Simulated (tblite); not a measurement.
## Frequency calculation, with input and output: CH4OZn (charge +2)

CH4OZn, charge +2, computed with GFN2-xTB harmonic vibrations, gas phase (tblite 0.8.0).

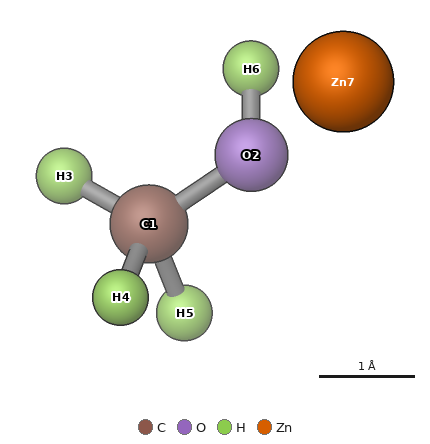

The input geometry (ball-and-stick view, seen at a tilt; atoms are numbered from 1 in the order of the input). Sticks mark near contacts. Bond lengths as drawn: C–H 1.11 to 1.17 Å, C–O 1.33 Å and H–O 1.00 Å.

## Input
```
{"job": {"kind": "ir", "xc": "GFN2-xTB", "basis": "xTB"}, "charge": 2, "multiplicity": 1}
C     -0.317046     0.006860     0.074174
O      0.886409    -0.143128    -0.460751
H     -0.418818    -0.045709     1.174937
H     -1.182458    -0.536014    -0.440951
H     -0.782183     0.949074    -0.433076
H      1.639314    -0.060226     0.193555
Zn     1.889167    -2.029071    -1.697027
```

The first line tells a small driver script what to run in tblite; the rest is the geometry in Å.

Run as:
```bash
OMP_NUM_THREADS=1 python <driver script> task.json out
```

## Log
```
mode    cm-1     km/mol
  1     122.9     20.43
  2     228.7     14.96
  3     291.4     27.30
  4     706.1    405.71
  5     858.8     58.37
  6     963.2     73.75
  7     991.4    118.83
  8    1080.1    499.72
  9    1173.0     36.82
 10    1238.5     67.80
 11    1355.2     42.26
 12    2195.5    373.87
 13    2493.1    342.01
 14    2850.8    123.90
 15    2971.7    353.20
ZPE 116.760  H(298)-E 131.829  G(298)-E 42.935 kJ/mol  S 298.15 J/(mol K)
```

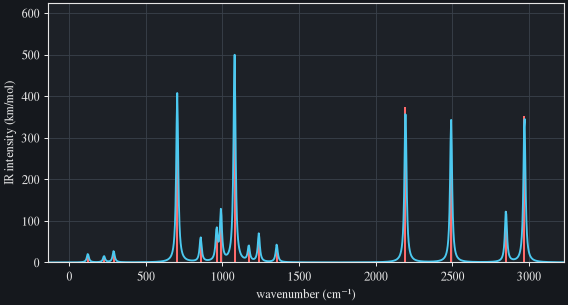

Harmonic infrared spectrum, unscaled: sticks (degenerate modes added up, dark ones marked on the axis) with a Lorentzian envelope of 16 cm⁻¹ full width, scaled to the tallest stick. 15 modes from 123 to 2972 cm⁻¹, none imaginary. The strongest line is at 1080 cm⁻¹ (500 km/mol). All modes, in cm⁻¹ (km/mol): 123 (20), 229 (15.0), 291 (27), 706 (406), 859 (58), 963 (74), 991 (119), 1080 (500), 1173 (37), 1238 (68), 1355 (42), 2196 (374), 2493 (342), 2851 (124), 2972 (353).

## Results in brief

```tsv
quantity	value
outcome	converged
total energy	−205.4571 eV
zero-point energy	27.9060 kcal/mol
hardware	1 CPU thread, shared host
peak memory	0.43 GiB
```

Cost: the GFN2-xTB harmonic vibrations run behind this (7 atoms in its input) took 0.17 s (wall time) on one thread of AMD EPYC 7B13. The machine was shared with other jobs.
